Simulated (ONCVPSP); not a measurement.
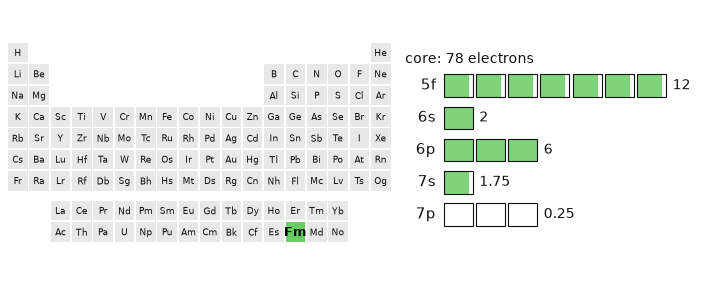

Left, the place of fermium in the periodic table; right, the valence shells of the reference configuration: a box for each of the 2l + 1 orbitals, shaded by the share of the shell that is filled, with the electron count at the right.

## Fm: pseudopotential generation (part 1 of 2)

- system: fermium (Fm, Z = 100), core [Xe] 4f14 5d10, reference valence 5f12 6s2 6p6 7s1.75 7p0.25, valence charge 22.
- method: ONCV potential, LDA (Perdew-Wang 92), fully relativistic, made with ONCVPSP 4.0.1

## Input file
```
# ATOM AND REFERENCE CONFIGURATION
# atsym  z   nc   nv     iexc    psfile
  Fm 100.00   13    5  -001012      upf
#
#   n    l    f
    1    0    2.00
    2    0    2.00
    2    1    6.00
    3    0    2.00
    3    1    6.00
    3    2   10.00
    4    0    2.00
    4    1    6.00
    4    2   10.00
    4    3   14.00
    5    0    2.00
    5    1    6.00
    5    2   10.00
    5    3   12.00
    6    0    2.00
    6    1    6.00
    7    0    1.75
    7    1    0.25
#
# PSEUDOPOTENTIAL AND OPTIMIZATION
# lmax
    3
#
#   l,   rc,      ep,       ncon, nbas, qcut
    0    2.15    0.00    5    8    6.40
    1    3.00    0.00    4    7    4.80
    2    2.50    0.22    3    7    4.20
    3    1.00    0.00    4    8   11.40
#
# LOCAL POTENTIAL
# lloc, lpopt,  rc(5),   dvloc0
    4    5    0.65    9.50
#
# VANDERBILT-KLEINMAN-BYLANDER PROJECTORs
# l, nproj, debl
    0    3    3.80
    1    2    0.60
    2    2    3.60
    3    1    3.50
#
# MODEL CORE CHARGE
# icmod, fcfact, rcfact
    0    0.00    0.00
#
# LOG DERIVATIVE ANALYSIS
# epsh1, epsh2, depsh
   -4.00    5.00    0.02
#
# OUTPUT GRID
# rlmax, drl
    6.00    0.01
#
# TEST CONFIGURATIONS
# ncnf
    4
# nvcnf
#   n    l    f
    5
    5    3   12.00
    6    0    2.00
    6    1    6.00
    7    0    2.00
    7    1    0.00
#
    5
    5    3   12.00
    6    0    2.00
    6    1    6.00
    7    0    1.00
    7    1    0.00
#
    5
    5    3   12.00
    6    0    2.00
    6    1    6.00
    7    0    0.00
    7    1    0.00
#
    6
    5    3   11.00
    6    0    2.00
    6    1    6.00
    7    0    1.00
    7    1    0.00
    6    2    1.00
#
```

Run as:
```bash
oncvpspr.x < Fm.dat > Fm.out
```

## The program's output (extracts)
```
ONCVPSP  (Optimized Norm-Conservinng Vanderbilt PSeudopotential)
relativistic version 4.0.1

#   n    l    f        energy (Ha)
    1    0    2.00    -5.2354811D+03
    2    0    2.00    -1.0101586D+03
    2    1    6.00    -7.6123358D+02    -9.7622663D+02
    3    0    2.00    -2.6148913D+02
    3    1    6.00    -1.9552747D+02    -2.4614697D+02
    3    2   10.00    -1.6249264D+02    -1.7220561D+02
    4    0    2.00    -6.9661308D+01
    4    1    6.00    -4.8854414D+01    -6.2605702D+01
    4    2   10.00    -3.5505248D+01    -3.7941609D+01
    4    3   14.00    -2.0432439D+01    -2.1109299D+01
    5    0    2.00    -1.6006627D+01
    5    1    6.00    -9.5165107D+00    -1.3100892D+01
    5    2   10.00    -4.7980346D+00    -5.3263761D+00
    5    3   12.00    -1.7013455D-01    -2.4220296D-01
    6    0    2.00    -2.2229151D+00
    6    1    6.00    -8.2393355D-01    -1.3648719D+00
    7    0    1.75    -1.6877790D-01
    7    1    0.25    -3.7113611D-02    -6.1057535D-02

Reference configufation results
  iterations    42
  all-electron total energy (Ha)   -3.49061074D+04

Begin loop to  construct optimized pseudo wave functions
and semi-local pseudopoentials for all angular momenta

   Wellstate for l =  0  n =  9 kap= -1
     eigenvalue =   3.6312
     asymptotic potential =   4.1312
     half-point radius =  3.5721

Calculating optimized projector #   1

 for l=   0

    Fraction of norm inside rc  0.972545
    Optimizing pswf for qcut=   6.41 a_B^-1,  ecut=  20.52 Ha
    Residual kinetic energy error=  8.90D-06 Ha

    Energy error per electron        Cutoff
         Ha          eV             Ha
         0.01000     0.27211       12.13
         0.00100     0.02721       15.50
         0.00010     0.00272       18.10
         0.00001     0.00027       20.74

Calculating optimized projector #   2

 for l=   0

    Fraction of norm inside rc  0.077890
    Optimizing pswf for qcut=   6.41 a_B^-1,  ecut=  20.52 Ha
    Residual kinetic energy error=  4.63D-06 Ha

    Energy error per electron        Cutoff
         Ha          eV             Ha
         0.01000     0.27211        9.18
         0.00100     0.02721       13.73
         0.00010     0.00272       17.01
         0.00001     0.00027       19.80

Calculating optimized projector #   3

 for l=   0

    Fraction of norm inside rc  0.131191
    Optimizing pswf for qcut=   6.41 a_B^-1,  ecut=  20.52 Ha
    Residual kinetic energy error=  4.33D-04 Ha

    Energy error per electron        Cutoff
         Ha          eV             Ha
         0.01000     0.27211       14.77
         0.00100     0.02721       19.17
         0.00010     0.00272       34.29
         0.00001     0.00027       61.31

Calculating optimized projector #   1

 for l=   1

    Fraction of norm inside rc  0.968702
    Optimizing pswf for qcut=   4.80 a_B^-1,  ecut=  11.54 Ha
    Residual kinetic energy error=  2.57D-08 Ha

    Energy error per electron        Cutoff
         Ha          eV             Ha
         0.01000     0.27211        4.79
         0.00100     0.02721        6.44
         0.00010     0.00272        7.91
         0.00001     0.00027        9.02

Calculating optimized projector #   2

 for l=   1

    Fraction of norm inside rc  0.038900
    Optimizing pswf for qcut=   4.80 a_B^-1,  ecut=  11.54 Ha
    Residual kinetic energy error=  3.80D-08 Ha

    Energy error per electron        Cutoff
         Ha          eV             Ha
         0.01000     0.27211        2.61
         0.00100     0.02721        4.43
         0.00010     0.00272        5.89
         0.00001     0.00027        7.01

Calculating optimized projector #   1

 for l=   1

    Fraction of norm inside rc  0.994326
    Optimizing pswf for qcut=   4.80 a_B^-1,  ecut=  11.54 Ha
    Residual kinetic energy error=  4.94D-07 Ha

    Energy error per electron        Cutoff
         Ha          eV             Ha
         0.01000     0.27211        6.25
         0.00100     0.02721        7.94
         0.00010     0.00272        9.15
         0.00001     0.00027       10.44

Calculating optimized projector #   2

 for l=   1

    Fraction of norm inside rc  0.105678
    Optimizing pswf for qcut=   4.80 a_B^-1,  ecut=  11.54 Ha
    Residual kinetic energy error=  1.49D-07 Ha

    Energy error per electron        Cutoff
         Ha          eV             Ha
         0.01000     0.27211        4.24
         0.00100     0.02721        6.40
         0.00010     0.00272        8.17
         0.00001     0.00027        9.53

WARNING wellstate: moderately localized bound state found for n= 6 l=  2
WARNING scattering state with energy  0.05000000
WARNING will be used for the first projector

   Wellstate for l =  2  n =  6 kap= -3
     eigenvalue =   0.0500
     asymptotic potential =   0.5500
     half-point radius =  4.0102

   Wellstate for l =  2  n =  9 kap= -3
     eigenvalue =   3.6500
     asymptotic potential =   4.1500
     half-point radius =  4.3581

Calculating optimized projector #   1

 for l=   2

    Fraction of norm inside rc  0.533095
    Optimizing pswf for qcut=   4.20 a_B^-1,  ecut=   8.80 Ha
    Residual kinetic energy error=  8.94D-06 Ha

    Energy error per electron        Cutoff
         Ha          eV             Ha
         0.01000     0.27211        4.61
         0.00100     0.02721        6.32
         0.00010     0.00272        7.62
         0.00001     0.00027        9.31

Calculating optimized projector #   2

 for l=   2

    Fraction of norm inside rc  0.169467
    Optimizing pswf for qcut=   4.20 a_B^-1,  ecut=   8.80 Ha
    Residual kinetic energy error=  1.08D-04 Ha

    Energy error per electron        Cutoff
         Ha          eV             Ha
         0.01000     0.27211        6.80
         0.00100     0.02721        7.65
         0.00010     0.00272        9.48
         0.00001     0.00027       32.69

   Wellstate for l =  2  n =  6 kap=  2
     eigenvalue =   0.2200

   Wellstate for l =  2  n =  9 kap=  2
     eigenvalue =   3.6181

Calculating optimized projector #   1

 for l=   2

    Fraction of norm inside rc  0.578591
    Optimizing pswf for qcut=   4.20 a_B^-1,  ecut=   8.80 Ha
    Residual kinetic energy error=  3.20D-05 Ha

    Energy error per electron        Cutoff
         Ha          eV             Ha
         0.01000     0.27211        5.04
         0.00100     0.02721        6.74
         0.00010     0.00272        8.32
         0.00001     0.00027       12.07

Calculating optimized projector #   2

 for l=   2

    Fraction of norm inside rc  0.177319
    Optimizing pswf for qcut=   4.20 a_B^-1,  ecut=   8.80 Ha
    Residual kinetic energy error=  1.70D-04 Ha

    Energy error per electron        Cutoff
         Ha          eV             Ha
         0.01000     0.27211        7.13
         0.00100     0.02721        8.31
         0.00010     0.00272        9.94
         0.00001     0.00027       23.87

Calculating optimized projector #   1

 for l=   3

    Fraction of norm inside rc  0.477339
    Optimizing pswf for qcut=  11.40 a_B^-1,  ecut=  64.95 Ha
    Residual kinetic energy error=  6.67D-03 Ha

    Energy error per electron        Cutoff
         Ha          eV             Ha
         0.01000     0.27211       62.35
         0.00100     0.02721      169.14
         0.00010     0.00272      266.97
         0.00001     0.00027      345.68

Calculating optimized projector #   1

 for l=   3

    Fraction of norm inside rc  0.508572
    Optimizing pswf for qcut=  11.40 a_B^-1,  ecut=  64.95 Ha
    Residual kinetic energy error=  8.17D-03 Ha

    Energy error per electron        Cutoff
         Ha          eV             Ha
         0.01000     0.27211       63.68
         0.00100     0.02721      212.37
         0.00010     0.00272      269.91
         0.00001     0.00027      351.30

Construct Vanderbilt / Kleinmman-Bylander projectors

B matrix Hermiticity error, ll=  0  kap= -1
   1   2    2.4222D-04
   1   3    9.1894D-04
   2   3   -2.1761D-04

  Orthonormal projector coefficients  3.1074E+01  9.0867E+00  6.6018E-01

B matrix Hermiticity error, ll=  1  kap= -2
   1   2    3.5869D-05

  Orthonormal projector coefficients  1.7215E+01  4.8038E-01

B matrix Hermiticity error, ll=  1  kap=  1
   1   2    8.9897D-05

  Orthonormal projector coefficients  2.9435E+01  3.1189E+00

B matrix Hermiticity error, ll=  2  kap= -3
   1   2    2.0306D-04

  Orthonormal projector coefficients  1.1668E+01  7.3968E-01

B matrix Hermiticity error, ll=  2  kap=  2
   1   2    2.1586D-04

  Orthonormal projector coefficients  1.2571E+01  8.7449E-01

 Orthonormal scalar projector coefficients, l =  1
  2.0678E+01  1.7997E+00  1.6937E-01  9.5735E-04

 Orthonormal spin-orbit projector coefficients, l =  1
 -1.0828E+01  7.5250E-01  1.8516E-01 -1.5998E-02

 Orthonormal scalar projector coefficients, l =  2
  1.2017E+01  7.9612E-01  1.0316E-02  8.2351E-05

 Orthonormal spin-orbit projector coefficients, l =  2
 -5.6802E-01  1.1709E-01  3.7236E-02 -1.4586E-03

 Orthonormal scalar projector coefficients, l =  3
  1.1361E+01  6.9821E-03

 Orthonormal spin-orbit projector coefficients, l =  3
 -2.8540E-01  9.2642E-02

Pseudoatom total energy -162.932126

Diagnostic tests using Vanderbilt-Kleinman-Bylander pseudopotentials
  relativistic with J = L +/- 1/2 projectors

   l  kap   rcore       rmatch      e in        delta e    norm test   slope test

   0  -1   2.1576956   2.2232080  -2.2229151   0.0000022   1.0002165   1.0002039
   0  -1   2.1576956   2.2232080  -0.1687779   0.0000013   1.0000271   1.0000234
   0  -1   2.1576956   2.2232080   3.6312221  -0.0000142   1.0004499   1.0004499

   1  -2   3.0163179   3.1078998  -0.8239336   0.0000002   1.0001036   1.0001015
   1   1   3.0163179   3.1078998  -1.3648719   0.0000025   1.0001013   1.0000913
   1  -2   3.0163179   3.1078998  -0.0371136   0.0000002   1.0000112   1.0000091
   1   1   3.0163179   3.1078998  -0.0610575   0.0000009   1.0000178   1.0000132

   2  -3   2.5057613   2.5818417   0.0500000  -0.0000007   1.0000509   1.0000509
   2   2   2.5057613   2.5818417   0.0180972  -0.0000102   1.0000479   1.0000479
   2  -3   2.5057613   2.5818417   3.6500000   0.0001168   1.0001968   1.0001968
   2   2   2.5057613   2.5818417   3.6190554   0.0000651   1.0001964   1.0001964

   3  -4   1.0033412   1.0338048  -0.1701346   0.0000106   1.0000133   1.0001086
   3   3   1.0033412   1.0338048  -0.2422030   0.0002739   1.0000581   0.9997965

Diagnostic tests using Vanderbilt-Kleinman-Bylander pseudopotentials
  relativistic with scalar and spin-orbit non-local projectors

   l  kap   rcore       rmatch      e in        delta e    norm test   slope test

   0  -1   2.1576956   2.2232080  -2.2229151   0.0000022   1.0002165   1.0002039
   0  -1   2.1576956   2.2232080  -0.1687779   0.0000013   1.0000271   1.0000234
   0  -1   2.1576956   2.2232080   3.6312221  -0.0000142   1.0004499   1.0004499

   1  -2   3.0163179   3.1078998  -0.8239336  -0.0000277   1.0000561   1.0000315
   1   1   3.0163179   3.1078998  -1.3648719  -0.0000048   1.0000500   1.0000368
   1  -2   3.0163179   3.1078998  -0.0371136  -0.0000009   0.9999768   1.0000177
   1   1   3.0163179   3.1078998  -0.0610575  -0.0000095   0.9998985   1.0002071

   2  -3   2.5057613   2.5818417   0.0500000  -0.0017050   1.0005081   1.0005081
   2   2   2.5057613   2.5818417   0.0180972  -0.0017224   1.0004748   1.0004748
   2  -3   2.5057613   2.5818417   3.6500000  -0.0004268   1.0007512   1.0007512
   2   2   2.5057613   2.5818417   3.6190554  -0.0007649   1.0008648   1.0008648

   3  -4   1.0033412   1.0338048  -0.1701346  -0.0010544   0.9998839   0.9980766
   3   3   1.0033412   1.0338048  -0.2422030  -0.0008914   0.9999896   0.9980146

Ghost test for J = L + 1/2

 Testing for bound ghosts
   n   l    E NL Schr. Eq   E Basis Diag.   E Cutoff

       0                      -37.879086     75.52  WARNING - GHOST(-)
   1   0       -2.222913       -2.222896     75.52
   2   0       -0.168777       -0.145366     75.52

       1                      -19.252928     24.88  WARNING - GHOST(-)
   2   1       -0.823933       -0.823902     24.88
   3   1       -0.037113       -0.011982     24.88

       2                       -5.885669     41.03  WARNING - GHOST(-)
   3   2       -0.032956       -0.019034     41.03

   4   3       -0.170124       -0.146390    293.55

 Testing for highly-localized positive-energy ghosts
       l    <radius>/rc     E Basis Diag.   E Cutoff

       0        0.189875        6.889882     75.52  WARNING - GHOST(+)

       1        0.875161        2.607372     24.88  WARNING - GHOST(+)

Ghost test for J = L - 1/2

 Testing for bound ghosts
   n   l    E NL Schr. Eq   E Basis Diag.   E Cutoff

       0                      -37.879086     75.52  WARNING - GHOST(-)
   1   0       -2.222913       -2.222896     75.52
   2   0       -0.168777       -0.145366     75.52

       1                       -9.987932     24.88  WARNING - GHOST(-)
   2   1       -1.364869       -1.364809     24.88
   3   1       -0.061057       -0.049047     24.88

       2                       -5.023962     41.03  WARNING - GHOST(-)
   3   2       -0.048608       -0.039373     41.03

   4   3       -0.241929       -0.223094    293.55

 Testing for highly-localized positive-energy ghosts
       l    <radius>/rc     E Basis Diag.   E Cutoff

       0        0.189875        6.889882     75.52  WARNING - GHOST(+)

Test configuration 0
```

(Continued in part 2.) Outcome of the run: generated, with a ghost state.

Time and hardware: the ONCVPSP run behind this took 14 s on one thread (processor not recorded).
